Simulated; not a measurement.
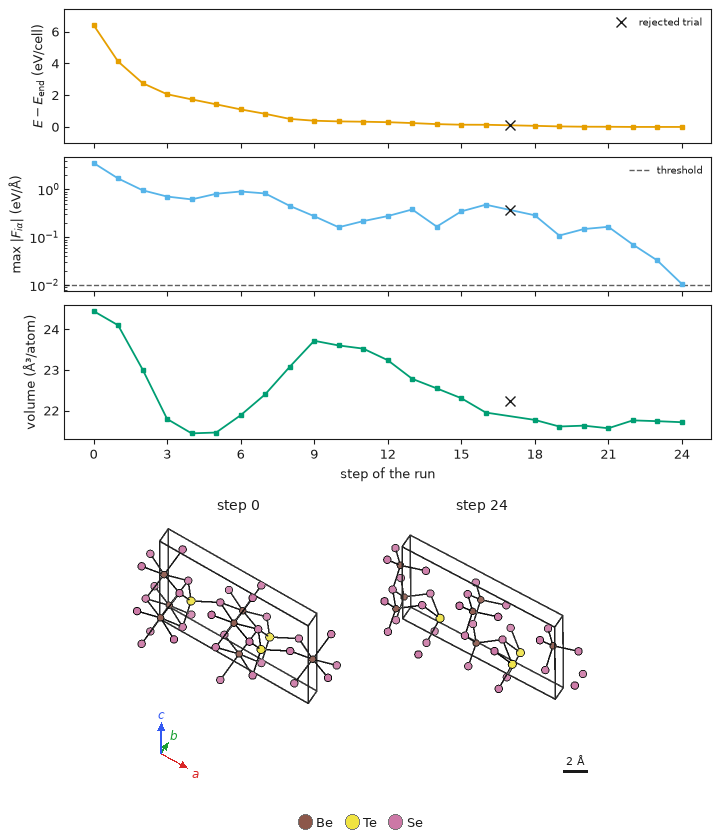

First and last geometry of a relaxation of solid Be$_{2}$TeSe$_{4}$ (built on the Zr2FeS4-8 type type), with the history of the run. A ball-and-stick model of the conventional cell (2 times the calculation's cell), seen slightly off an axis. Lengths and directions refer to the drawn axes.

Level of theory: DFT, PBEsol, plane waves, PAW.

The input:
```yaml
crystal:
  lattice:
    - [7.20811023, -1.98024818, 0.0]
    - [7.20811023, 1.98024818, 0.0]
    - [-3.17822054, 0.0, 5.99498215]
  atoms:
    - { symbol: Be, position: [0.49928895, 0.49928895, 0.5099582] }
    - { symbol: Be, position: [0.99404564, 0.99404564, 0.98205074] }
    - { symbol: Te, position: [0.31775618, 0.31775618, 0.65214708] }
    - { symbol: Se, position: [0.62284956, 0.62284956, 0.95530226] }
    - { symbol: Se, position: [0.12131354, 0.12131354, 0.45607287] }
    - { symbol: Se, position: [0.37435987, 0.37435987, 0.04898996] }
    - { symbol: Se, position: [0.86636039, 0.86636039, 0.52382889] }
kpoints:
  mp_grid: { grid: [6, 6, 4] }
hamiltonian:
  xc: pbesol
scf:
  occupations: { method: fermi_dirac, width: 0.03 }
relax:
  f_tol: 0.01
  cell: {}
  max_steps: 120
output:
  write_density: true
  write_potential: true
  elf: true
  volumetric_format: npy
```

Command:
```bash
dft run input.yaml --threads 4 --pin off --max-ram 4608MiB --backend cpu --events-out ev --progress --plain --runs-dir out
```

What do the curves and the structures tell?

Answer. The run was cut off at its time limit before the relaxation converged, so the last structure is only a point on the way. The largest moves relative to the cell, 1.43 Å, are those of Te3 and Se6. Te3 goes roughly along [1 0 −3]. Largest moves by element: Te 1.43 Å, Se 1.42 Å, Be 1.18 Å. The drawn cell changes as follows: a 14.416 → 14.552 Å (+0.9 %), b 3.960 → 3.702 Å (−6.5 %), c 6.785 → 6.300 Å (−7.2 %), β 117.9° → 116.4°; the volume changes by −11.2 %. Some distances before and after: Be2–Se6 2.800 → 4.480 Å, Te3–Se4 4.633 → 3.222 Å, Be1–Se7 2.788 → 4.064 Å, Te3–Se5 2.502 → 3.256 Å. Bonds break, among them: Te3–Se5 (2.50 → 3.26 Å). Bond angles that change, for instance: Se7–Te3–Se7 111.5° → 86.0°, Te3–Se7–Te3 111.5° → 86.0°, Se6–Te3–Se7 113.6° → 108.6°. The space group stays Cm (No. 8). The energy falls by 6.419 eV per cell of the calculation in 23 accepted moves (24 points after the start). The largest force component goes from 3.6 to 0.011 eV/Å. Pressure: 0.50 GPa at the start and 0.02 GPa at the end. The line search rejected the trial step at point 17 of the run. Cost: 5.7 min on 4 threads of Arm Neoverse V1, with other jobs on the host, peak memory 0.77 GiB.

```
step  E − E(0), meV/atom  largest force component, eV/Å  pressure, GPa  volume, Å³/atom      note
   0                0.00                         3.5707           0.50           24.449          
   1             -328.00                         1.6974          -2.88           24.100          
   2             -522.69                         0.9602          -1.91           23.012          
   3             -622.67                         0.7105           0.24           21.796          
   4             -669.02                         0.6199           1.24           21.442          
   5             -713.43                         0.8116           1.72           21.463          
   6             -759.03                         0.9061           1.03           21.888          
   7             -798.74                         0.8250           0.78           22.402          
   8             -844.41                         0.4549           0.64           23.077          
   9             -861.00                         0.2764          -0.38           23.719          
  10             -867.03                         0.1625          -0.07           23.604          
  11             -869.85                         0.2181          -0.12           23.526          
  12             -874.13                         0.2778           0.03           23.242          
  13             -882.08                         0.3820           0.28           22.783          
  14             -891.50                         0.1676           0.14           22.548          
  15             -896.94                         0.3480          -0.09           22.307          
  16             -897.38                         0.4806           0.35           21.954          
  17             -896.12                         0.3719          -0.65           22.232  rejected
  18             -906.84                         0.2888           0.18           21.773          
  19             -912.31                         0.1091           0.12           21.611          
  20             -914.85                         0.1489          -0.11           21.632          
  21             -915.42                         0.1659           0.18           21.568          
  22             -916.84                         0.0708          -0.09           21.761          
  23             -916.95                         0.0329          -0.05           21.742          
  24             -917.00                         0.0106           0.02           21.717
```
